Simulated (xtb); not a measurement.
## C₃H₉FGe: geometry relaxation (part 1 of 3)

System: C₃H₉FGe, SMILES [CH3][Ge]([CH3])([CH3])[F].
Method: GFN2-xTB (xtb 6.7.1 later snapshot).

The geometry comes from this level: GFN2-xTB.

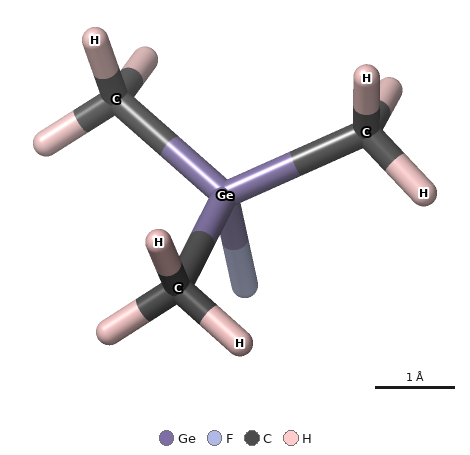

**Figure 1.** The starting structure (stick view, seen at a tilt). Sticks mark near contacts. Bond lengths as drawn: C–Ge 1.99 Å, C–H 1.08 to 1.09 Å and F–Ge 1.79 Å.

**Input (input.xyz)**
```
14

Ge     0.00054     0.00061     0.30133
F      0.01118     0.00912     2.08696
C      1.93473     0.00789    -0.15162
H      2.41984     0.86258     0.31000
H      2.07689     0.06415    -1.22622
H      2.40870    -0.89723     0.21631
C     -0.97489     1.67318    -0.14170
H     -1.98003     1.63809     0.26810
H     -1.04078     1.80584    -1.21681
H     -0.45910     2.52815     0.28486
C     -0.96210    -1.68333    -0.12536
H     -1.97627    -1.64057     0.26047
H     -0.45548    -2.52771     0.33159
H     -1.00324    -1.84076    -1.19791
```

Run on 1 thread of Arm Neoverse V1, 24 GiB of memory available, shared host.

Launch command:
```bash
xtb input.xyz -c 0 --opt vtight > out.txt 2> xtb.err
```

**Log**
```
* xtb version 6.7.1
   ID    Z sym.   atoms
    1   32 Ge     1
    2    9 F      2
    3    6 C      3, 7, 11
    4    1 H      4-6, 8-10, 12-14

           -------------------------------------------------
          |                Calculation Setup                |
           -------------------------------------------------

          program call               : xtb input.xyz -c 0 --opt vtight
          coordinate file            : input.xyz
          omp threads                :                     1

           -------------------------------------------------
          |                 G F N 2 - x T B                 |
           -------------------------------------------------

      * Hamiltonian:
        H0-scaling (s, p, d)           1.850000    2.230000    2.230000
        zeta-weighting                 0.500000
      * Dispersion:
        s8                             2.700000
        a1                             0.520000
        a2                             5.000000
        s9                             5.000000
      * Repulsion:
        kExp                           1.500000    1.000000
        rExp                           1.000000
      * Coulomb:
        alpha                          2.000000
        third order                    shell-resolved
        anisotropic                    true
        a3                             3.000000
        a5                             4.000000
        cn-shift                       1.200000
        cn-exp                         4.000000
        max-rad                        5.000000

          ...................................................
          :                      SETUP                      :
          :.................................................:
          :  # basis functions                  35          :
          :  # atomic orbitals                  34          :
          :  # shells                           20          :
          :  # electrons                        32          :
          :  max. iterations                   250          :
          :  Hamiltonian                  GFN2-xTB          :
          :  restarted?                      false          :
          :  GBSA solvation                  false          :
          :  PC potential                    false          :
          :  electronic temp.          300.0000000     K    :
          :  accuracy                    1.0000000          :
          :  -> integral cutoff          0.2500000E+02      :
          :  -> integral neglect         0.1000000E-07      :
          :  -> SCF convergence          0.1000000E-05 Eh   :
          :  -> wf. convergence          0.1000000E-03 e    :
          :  Broyden damping             0.4000000          :
          :  net charge                          0          :
          :  unpaired electrons                  0          :
          ...................................................

 iter      E             dE          RMSdq      gap      omega  full diag
   1    -17.6010470 -0.176010E+02  0.483E+00    7.20       0.0  T
   2    -17.3944599  0.206587E+00  0.729E+00    8.35       1.0  T
   3    -17.8725664 -0.478106E+00  0.238E+00    7.63       1.0  T
   4    -17.8599253  0.126411E-01  0.116E+00    7.67       1.0  T
   5    -17.8802989 -0.203736E-01  0.607E-01    7.55       1.0  T
   6    -17.8817384 -0.143950E-02  0.780E-02    7.57       1.0  T
   7    -17.8817394 -0.946683E-06  0.279E-02    7.57       1.0  T
   8    -17.8817396 -0.238068E-06  0.965E-03    7.56       2.8  T
   9    -17.8817399 -0.315774E-06  0.425E-03    7.56       6.3  T
  10    -17.8817400 -0.442742E-07  0.115E-03    7.56      23.3  T
  11    -17.8817400 -0.616325E-09  0.401E-04    7.56      66.6  T
  12    -17.8817400 -0.453078E-10  0.107E-04    7.56     249.4  T

   *** convergence criteria satisfied after 12 iterations ***

         #    Occupation            Energy/Eh            Energy/eV
      -------------------------------------------------------------
         1        2.0000           -0.7559551             -20.5706
       ...           ...                  ...                  ...
        10        2.0000           -0.4779219             -13.0049
        11        2.0000           -0.4732750             -12.8785
        12        2.0000           -0.4553444             -12.3906
        13        2.0000           -0.4552644             -12.3884
        14        2.0000           -0.4529630             -12.3257
        15        2.0000           -0.4120757             -11.2132
        16        2.0000           -0.4119293             -11.2092 (HOMO)
        17                         -0.1339686              -3.6455 (LUMO)
        18                         -0.0670158              -1.8236
        19                         -0.0101480              -0.2761
        20                         -0.0098126              -0.2670
        21                          0.1351798               3.6784
       ...                                ...                  ...
        34                          0.9686247              26.3576
      -------------------------------------------------------------
                  HL-Gap            0.2779607 Eh            7.5637 eV
             Fermi-level           -0.2729489 Eh           -7.4273 eV

 SCC (total)                   0 d,  0 h,  0 min,  0.007 sec
 SCC setup                      ...        0 min,  0.000 sec (  1.087%)
 Dispersion                     ...        0 min,  0.000 sec (  0.889%)
 classical contributions        ...        0 min,  0.000 sec (  0.172%)
 integral evaluation            ...        0 min,  0.001 sec ( 12.373%)
 iterations                     ...        0 min,  0.004 sec ( 59.063%)
 molecular gradient             ...        0 min,  0.002 sec ( 25.238%)
 printout                       ...        0 min,  0.000 sec (  0.972%)

         :::::::::::::::::::::::::::::::::::::::::::::::::::::
         ::                     SUMMARY                     ::
         :::::::::::::::::::::::::::::::::::::::::::::::::::::
         :: total energy             -17.704340947467 Eh    ::
         :: gradient norm              0.000663691514 Eh/a0 ::
         :: HOMO-LUMO gap              7.563696331891 eV    ::
         ::.................................................::
         :: SCC energy               -17.881711647885 Eh    ::
         :: -> isotropic ES            0.015763071278 Eh    ::
         :: -> anisotropic ES          0.003561000411 Eh    ::
         :: -> anisotropic XC          0.007027048451 Eh    ::
         :: -> dispersion             -0.007136304215 Eh    ::
         :: repulsion energy           0.177370700419 Eh    ::
         :: add. restraining           0.000000000000 Eh    ::
         :: total charge              -0.000000000000 e     ::
         :::::::::::::::::::::::::::::::::::::::::::::::::::::

      -----------------------------------------------------------
     |                   =====================                   |
     |                        A N C O P T                        |
     |                   =====================                   |
     |               Approximate Normal Coordinate               |
     |                Rational Function Optimizer                |
      -----------------------------------------------------------

          ...................................................
          :                      SETUP                      :
          :.................................................:
          :   optimization level         verytight          :
          :   max. optcycles                   280          :
          :   ANC micro-cycles                  20          :
          :   degrees of freedom                36          :
          :.................................................:
          :   RF solver                   davidson          :
          :   write xtbopt.log                true          :
          :   linear?                        false          :
          :   energy convergence         0.1000000E-06 Eh   :
          :   grad. convergence          0.2000000E-03 Eh/α :
          :   maximum RF displ.          1.0000000          :
          :   Hlow (freq-cutoff)         0.1000000E-01      :
          :   Hmax (freq-cutoff)         5.0000000          :
          :   S6 in model hess.         20.0000000          :
          ...................................................

generating ANC from exact Hessian ...
Using Lindh-Hessian (1995)
 Shifting diagonal of input Hessian by    7.8522953618584378E-003
 Lowest  eigenvalues of input Hessian
    0.000000    0.000000    0.000000    0.000000    0.000000    0.000000
    0.010000    0.010007    0.011373    0.011381    0.011431    0.013437
    0.020998    0.021046    0.029651    0.030546    0.030575    0.031017
 Highest eigenvalues
    1.084410    1.088844    1.089297    1.092162    1.092859    1.096644

........................................................................
.............................. CYCLE    1 ..............................
........................................................................

 iter      E             dE          RMSdq      gap      omega  full diag
   1    -17.8817400 -0.178817E+02  0.211E-06    7.56       0.0  T
   2    -17.8817400 -0.106581E-13  0.128E-06    7.56   20864.0  T
   3    -17.8817400  0.568434E-13  0.197E-06    7.56   13572.4  T
     SCC iter.                  ...        0 min,  0.001 sec
     gradient                   ...        0 min,  0.002 sec
 * total energy  :   -17.7043409 Eh     change       -0.7371881E-11 Eh
   gradient norm :     0.0006636 Eh/α   predicted     0.0000000E+00 (-100.00%)
   displ. norm   :     0.0109273 α      lambda       -0.1781418E-05
   maximum displ.:     0.0055956 α      in ANC's #3, #11, #5, ...

........................................................................
.............................. CYCLE    2 ..............................
........................................................................

 iter      E             dE          RMSdq      gap      omega  full diag
   1    -17.8815613 -0.178816E+02  0.244E-02    7.56       0.0  T
   2    -17.8815613 -0.699264E-07  0.127E-02    7.56       2.1  T
   3    -17.8815612  0.114177E-06  0.837E-03    7.56       3.2  T
   4    -17.8815613 -0.961710E-07  0.226E-03    7.56      11.8  T
   5    -17.8815613  0.292641E-08  0.227E-03    7.56      11.8  T
   6    -17.8815614 -0.492594E-07  0.484E-04    7.56      55.2  T
   7    -17.8815614 -0.106427E-08  0.910E-05    7.56     293.8  T
     SCC iter.                  ...        0 min,  0.002 sec
     gradient                   ...        0 min,  0.002 sec
 * total energy  :   -17.7043419 Eh     change       -0.9216417E-06 Eh
   gradient norm :     0.0003199 Eh/α   predicted    -0.8913437E-06 (  -3.29%)
   displ. norm   :     0.0095668 α      lambda       -0.8107030E-06
   maximum displ.:     0.0063593 α      in ANC's #3, #5, #4, ...

........................................................................
.............................. CYCLE    3 ..............................
........................................................................

 iter      E             dE          RMSdq      gap      omega  full diag
   1    -17.8815202 -0.178815E+02  0.166E-02    7.56       0.0  T
   2    -17.8815202 -0.246990E-07  0.880E-03    7.56       3.0  T
   3    -17.8815202  0.112259E-07  0.503E-03    7.56       5.3  T
   4    -17.8815202 -0.156246E-07  0.575E-04    7.56      46.5  T
   5    -17.8815202  0.183053E-08  0.782E-04    7.56      34.2  T
     SCC iter.                  ...        0 min,  0.002 sec
     gradient                   ...        0 min,  0.002 sec
 * total energy  :   -17.7043426 Eh     change       -0.7648296E-06 Eh
   gradient norm :     0.0002583 Eh/α   predicted    -0.4069773E-06 ( -46.79%)
   displ. norm   :     0.0155844 α      lambda       -0.7086316E-06
   maximum displ.:     0.0109223 α      in ANC's #3, #5, #4, ...

........................................................................
.............................. CYCLE    4 ..............................
........................................................................

 iter      E             dE          RMSdq      gap      omega  full diag
   1    -17.8815699 -0.178816E+02  0.841E-03    7.56       0.0  T
   2    -17.8815699 -0.295528E-08  0.496E-03    7.56       5.4  T
   3    -17.8815699  0.386500E-07  0.301E-03    7.56       8.9  T
   4    -17.8815698  0.391666E-07  0.317E-03    7.56       8.4  T
   5    -17.8815699 -0.894924E-07  0.969E-04    7.56      27.6  T
   6    -17.8815699 -0.683634E-08  0.154E-04    7.56     173.2  T
     SCC iter.                  ...        0 min,  0.002 sec
     gradient                   ...        0 min,  0.002 sec
 * total energy  :   -17.7043435 Eh     change       -0.8601075E-06 Eh
   gradient norm :     0.0001680 Eh/α   predicted    -0.3560428E-06 ( -58.60%)
   displ. norm   :     0.0254461 α      lambda       -0.8714831E-06
   maximum displ.:     0.0170611 α      in ANC's #3, #5, #4, ...
```

Cost: the xtb run behind this (14 atoms in its input) took 0.08 s on one thread of Arm Neoverse V1. The machine was shared with other jobs.
